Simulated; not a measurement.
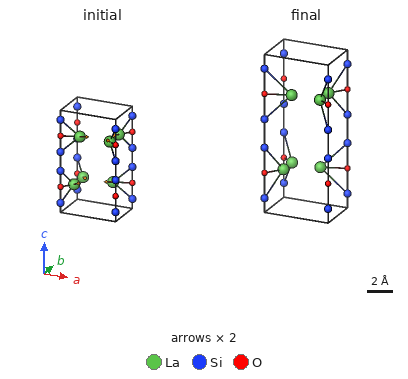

The structure of crystalline La3Si2O (a generated structure, set up in P6_3/mmc) (coarse preliminary run) before (left) and after (right) a relaxation, at one scale. The orange arrows give the displacements (the part carried along by the change of the cell is left out), magnified 2 times.

The picture is a ball-and-stick view of the cell of the calculation, seen slightly off an axis.

These are results of an electronic-structure code, DFT PBE, scalar-relativistic, plane waves, PAW, not measurements. Settings: plane-wave cutoff 420 eV; k-point mesh 3 × 3 × 2; occupations gaussian; smearing width 0.1 eV; no spin polarisation; cell and atoms relaxed; force threshold 0.04 eV/Å; at most 70 steps.

Describe what moved and what it gained.

Over 15 accepted moves (17 points after the start) the energy falls by 111.252 eV per cell of the calculation. The largest force component goes from 46 to 0.0079 eV/Å. The pressure goes from 155.10 to 0.10 GPa. At 2 points the geometry stayed and the basis and grid were re-selected for the new cell (energy shift of 2.701 eV per cell of the calculation at most each time). The largest moves relative to the cell, 0.40 Å, are those of La atoms. Largest moves by element: La 0.40 Å, Si 0.04 Å. O stays in place. Cell: a = b 6.131 → 7.078 Å (+15.4 %), c 8.470 → 13.100 Å (+54.7 %). Volume +106.1 %. Some distances before and after: Si–Si 2.657 → 4.187 Å, La–La 2.806 → 3.935 Å, La–Si 2.095 → 3.089 Å, Si–Si 1.578 → 2.363 Å. Among the angles between lasting bonds that change: Si–La–Si 78.7° → 85.3°, La–Si–La 84.1° → 79.1°, La–Si–Si 129.4° → 132.7°. The space group stays P6_3/mmc (No. 194).

Limits of the set-up: the k-point mesh may be coarse for a cell with partly filled bands.

Time and hardware: the PBE cell relaxation behind this (12 atoms in its input) took 4 min of wall time on one thread of Arm Neoverse V1, with a peak memory of 0.8 GiB. Command: `dft run input.yaml --threads 1 --pin off --max-ram 2560MiB --backend cpu --events-out ev --progress --plain --runs-dir out`. The host was shared, so the time is rough. The program was a development build.
